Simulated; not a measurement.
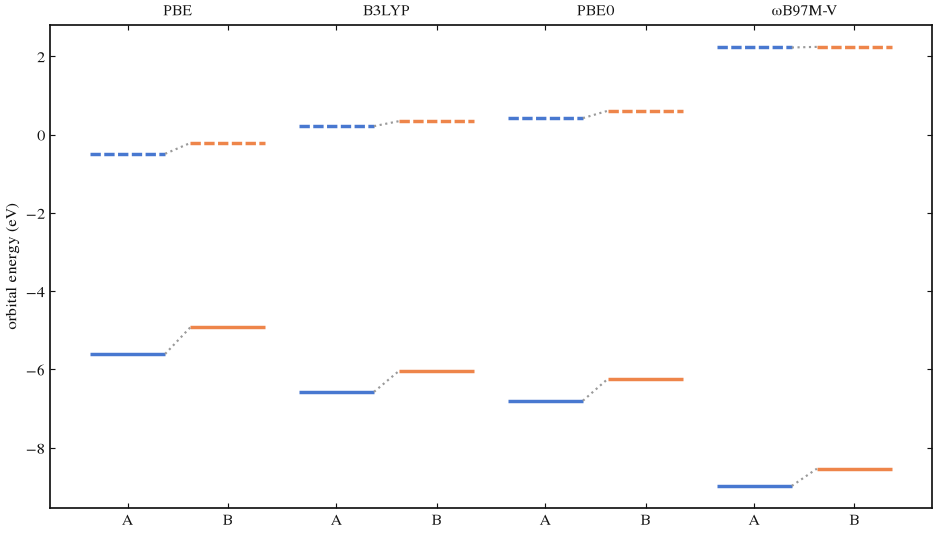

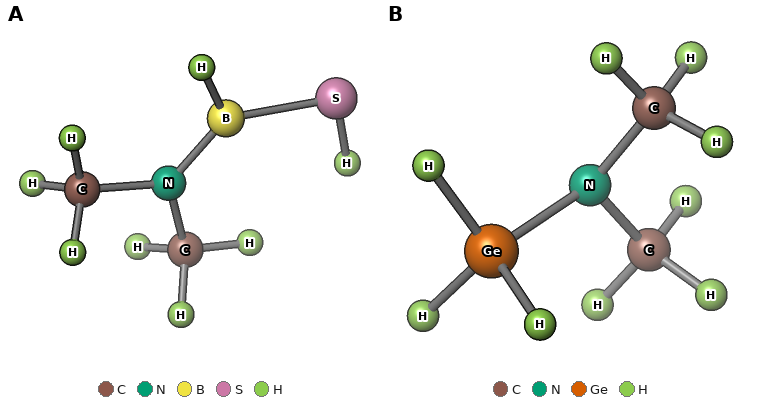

One change: A, C₂H₈BNS (SMILES CN(C)BS), becomes B, C₂H₉GeN (SMILES C[N](C)[GeH3]). BH₂S (bound through B) on N is replaced by GeH₃. HOMO (solid) and LUMO (dashed) computed in def2-TZVPP at PBE0-D4/def2-TZVP geometries, both minima by their frequencies, gas phase. Empty levels above zero depend strongly on the basis.

Q: What does the change do to HOMO and LUMO?

A: PBE: the HOMO rises by 0.68 eV, the LUMO rises by 0.27 eV, and the separation goes from 5.11 to 4.71 eV. B3LYP: the HOMO rises by 0.54 eV, the LUMO rises by 0.13 eV, and the separation goes from 6.79 to 6.38 eV. PBE0: the HOMO rises by 0.56 eV, the LUMO rises by 0.19 eV, and the separation goes from 7.22 to 6.84 eV. ωB97M-V: the HOMO rises by 0.44 eV, the LUMO rises by 0.02 eV, and the separation goes from 11.20 to 10.77 eV.

Q: Do the functionals agree on the effect?

A: They agree on the direction for both levels; the HOMO shift lies between 0.44 and 0.68 eV and the LUMO shift between 0.02 and 0.27 eV, while the separations themselves differ by up to 6.1 eV between functionals.

Caveats: one conformer of each flexible molecule.
